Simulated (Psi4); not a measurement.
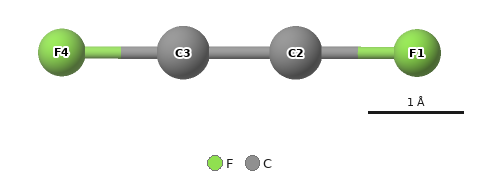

The structure as given in the input (ball-and-stick view, seen on its broad side; atoms are numbered from 1 in the order of the input).

Run report: C₂F₂, single-point calculation

C₂F₂, SMILES FC#CF, computed with HF/cc-pVTZ, RHF (Psi4 1.11).

The geometry comes from this level: PBE0-D4/def2-TZVP.

## Input file (run.py)
```python
import psi4

psi4.set_memory(1600000000)
psi4.set_num_threads(1)
psi4.set_output_file('output.dat', False)

molecule = psi4.geometry("""
0 1
F     -0.136400     0.128000     1.852800
C     -0.033700     0.030200     0.583200
C      0.061400    -0.060400    -0.593400
F      0.164100    -0.158200    -1.863000
symmetry c1
""")

options = {'basis': 'cc-pVTZ', 'scf_type': 'df'}
psi4.set_options(options)

E = psi4.energy("hf")
print('E =', round(E, 9))
```

Launch command:
```bash
python run.py
```

## Log
```
Psi4 1.11 release

   => Loading Basis Set <=

    Name: CC-PVTZ
    Role: ORBITAL
    Keyword: BASIS

         ---------------------------------------------------------
                                   SCF
                              RHF Reference
                        1 Threads,   1525 MiB Core
         ---------------------------------------------------------

  ==> Geometry <==

    Molecular point group: c1
    Full point group: S2

    Geometry (in Angstrom), charge = 0, multiplicity = 1:

       Center              X                  Y                   Z               Mass
    ------------   -----------------  -----------------  -----------------  -----------------
         F            0.000040077165     0.000013538551     1.869450475597    18.998403162730
         C            0.000040077165     0.000013538551     0.591954373842    12.000000000000
         C           -0.000040077165    -0.000013538551    -0.591954373842    12.000000000000
         F           -0.000040077165    -0.000013538551    -1.869450475597    18.998403162730

  Running in c1 symmetry.

  Rotational constants: A = 893794094.21657  B =      0.11939  C =      0.11939 [cm^-1]
  Rotational constants: A = 26795272845106.96484  B =   3579.10070  C =   3579.10070 [MHz]
  Nuclear repulsion =   95.510996951943397

  Charge       = 0
  Multiplicity = 1
  Electrons    = 30
  Nalpha       = 15
  Nbeta        = 15

  ==> Algorithm <==

  SCF Algorithm Type is DF.
  DIIS enabled.
  MOM disabled.
  Fractional occupation disabled.
  Guess Type is SAD.
  Energy threshold   = 1.00e-06
  Density threshold  = 1.00e-06
  Integral threshold = 1.00e-12

  ==> Primary Basis <==

  Basis Set: CC-PVTZ
    Blend: CC-PVTZ
    Number of shells: 40
    Number of basis functions: 120
    Number of Cartesian functions: 140
    Spherical Harmonics?: true
    Max angular momentum: 3

   => Loading Basis Set <=

    Name: (CC-PVTZ AUX)
    Role: JKFIT
    Keyword: DF_BASIS_SCF

  ==> Integral Setup <==

  DFHelper Memory: AOs need 0.035 GiB; user supplied 1.118 GiB.
  SCF_SUBTYPE=INCORE selected. In-core MEM_DF algorithm will be used.
  Using in-core AOs.

  ==> MemDFJK: Density-Fitted J/K Matrices <==

    J tasked:                   Yes
    K tasked:                   Yes
    wK tasked:                   No
    Memory [MiB]:              1144
    Algorithm:                 Core
    Schwarz Cutoff:           1E-12
    Mask sparsity (%):       6.8472
    Fitting Condition:        1E-10

   => Auxiliary Basis Set <=

  Basis Set: (CC-PVTZ AUX)
    Blend: CC-PVTZ-JKFIT
    Number of shells: 100
    Number of basis functions: 316
    Number of Cartesian functions: 384
    Spherical Harmonics?: true
    Max angular momentum: 4

  Minimum eigenvalue in the overlap matrix is 3.3425847996E-04.
  Reciprocal condition number of the overlap matrix is 7.1336972498E-05.
    Using symmetric orthogonalization.

  ==> Pre-Iterations <==

  SCF Guess: Superposition of Atomic Densities via on-the-fly atomic UHF (no occupation information).

   -------------------------
    Irrep   Nso     Nmo
   -------------------------
     A        120     120
   -------------------------
    Total     120     120
   -------------------------

  ==> Iterations <==

                           Total Energy        Delta E     RMS |[F,P]|

   @DF-RHF iter SAD:  -273.94002444000324   -2.73940e+02   0.00000e+00
   @DF-RHF iter   1:  -274.53816494785184   -5.98141e-01   2.48174e-03 DIIS/ADIIS
   @DF-RHF iter   2:  -274.56578024590021   -2.76153e-02   5.58773e-04 DIIS/ADIIS
   @DF-RHF iter   3:  -274.56742522382444   -1.64498e-03   1.96016e-04 DIIS/ADIIS
   @DF-RHF iter   4:  -274.56771386523616   -2.88641e-04   8.53438e-05 DIIS
   @DF-RHF iter   5:  -274.56777250800826   -5.86428e-05   1.78336e-05 DIIS
   @DF-RHF iter   6:  -274.56777703251555   -4.52451e-06   4.09205e-06 DIIS
   @DF-RHF iter   7:  -274.56777723246000   -1.99944e-07   7.74961e-07 DIIS
  Energy and wave function converged.

  ==> Post-Iterations <==

    Orbital Energies [Eh]
    ---------------------

    Doubly Occupied:

       1A    -26.383579     2A    -26.383576     3A    -11.345473
       4A    -11.341345     5A     -1.706280     6A     -1.704365
       7A     -1.072842     8A     -0.876334     9A     -0.833870
      10A     -0.770762    11A     -0.770762    12A     -0.751391
      13A     -0.751391    14A     -0.423965    15A     -0.423965

    Virtual:

      16A      0.203360    17A      0.217878    18A      0.257134
      19A      0.257134    20A      0.404218    21A      0.404218
      22A      0.406538    23A      0.509236    24A      0.517737
      25A      0.517737    26A      0.649212    27A      0.683449
      28A      0.722550    29A      0.722550    30A      0.866876
      31A      0.987036    32A      0.987036    33A      1.030248
      34A      1.030248    35A      1.034754    36A      1.079710
      37A      1.079710    38A      1.135232    39A      1.135232
      40A      1.360590    41A      1.519388    42A      1.520849
      43A      1.520849    44A      1.765281    45A      2.072578
      46A      2.137934    47A      2.137934    48A      2.219864
      49A      2.219864    50A      2.239722    51A      2.291581
      52A      2.291581    53A      2.513690    54A      2.513690
      55A      2.624829    56A      2.756618    57A      2.756618
      58A      2.767007    59A      2.767007    60A      2.879769
      61A      2.904710    62A      2.904710    63A      2.960203
      64A      3.016645    65A      3.016645    66A      3.040939
      67A      3.040939    68A      3.114229    69A      3.185675
      70A      3.185675    71A      3.271307    72A      3.271307
      73A      3.308185    74A      3.308185    75A      3.525397
      76A      3.525397    77A      3.652714    78A      4.031057
      79A      4.031057    80A      4.243061    81A      4.243061
      82A      4.356080    83A      4.854412    84A      5.059567
      85A      5.059567    86A      5.288844    87A      5.377442
      88A      5.377442    89A      5.858032    90A      5.858032
      91A      5.988807    92A      6.830653    93A      7.174624
      94A      7.332887    95A      7.332887    96A      7.335731
      97A      7.335731    98A      7.423834    99A      7.423834
     100A      7.564845   101A      7.564845   102A      7.996845
     103A      7.996845   104A      8.053417   105A      8.547259
     106A      8.547259   107A      8.559628   108A      8.859913
     109A      8.859913   110A      8.900976   111A      8.900976
     112A      9.443397   113A      9.443397   114A      9.489448
     115A      9.489448   116A      9.642843   117A      9.881279
     118A     12.656337   119A     13.103864   120A     17.186235

    Final Occupation by Irrep:
              A
    DOCC [    15 ]
    NA   [    15 ]
    NB   [    15 ]

  @DF-RHF Final Energy:  -274.56777723246000

   => Energetics <=

    Nuclear Repulsion Energy =             95.5109969519433974
    One-Electron Energy =                -569.0776063397062217
    Two-Electron Energy =                 198.9988321553028356
    Total Energy =                       -274.5677772324600028

Computation Completed

Properties will be evaluated at   0.000000,   0.000000,   0.000000 [a0]

Properties computed using the SCF density matrix

 Multipole Moments:

 ------------------------------------------------------------------------------------
     Multipole            Electronic (a.u.)      Nuclear  (a.u.)        Total (a.u.)
 ------------------------------------------------------------------------------------

 L = 1.  Multiply by 2.5417464519 to convert [e a0] to [Debye]
 Dipole X            :          0.0000000            0.0000000            0.0000000
 Dipole Y            :         -0.0000000           -0.0000000           -0.0000000
 Dipole Z            :          0.0000000            0.0000000            0.0000000
 Magnitude           :                                                    0.0000000

 ------------------------------------------------------------------------------------

	total time  =          1 seconds =       0.02 minutes
```

## Standard output
```
E = -274.567777232
```

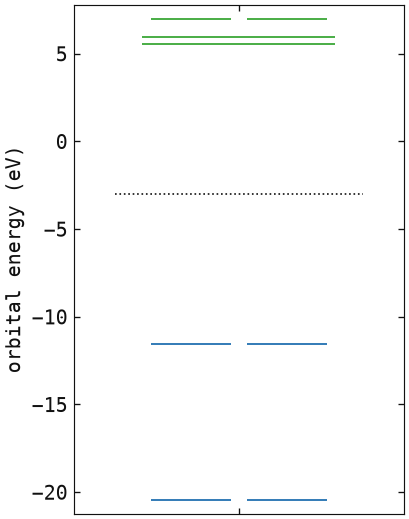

Orbital energies near the frontier; the dotted line parts filled from empty levels, and levels within 0.02 eV of each other stand side by side. Highest filled −11.54 eV, lowest empty 5.53 eV, 17.07 eV apart.

## Key numbers

```json
{"quantity": "outcome", "value": "converged"}
{"quantity": "total energy", "value": "−274.567777 hartree"}
{"quantity": "basis functions", "value": "120"}
{"quantity": "HOMO", "value": "−11.54 eV"}
{"quantity": "LUMO", "value": "5.53 eV"}
{"quantity": "dipole moment", "value": "0.00 D"}
{"quantity": "hardware", "value": "1 thread of Intel Xeon (Granite Rapids), 16 GiB of memory available, shared host"}
{"quantity": "wall time", "value": "1.7 s"}
{"quantity": "peak memory", "value": "0.23 GiB"}
```
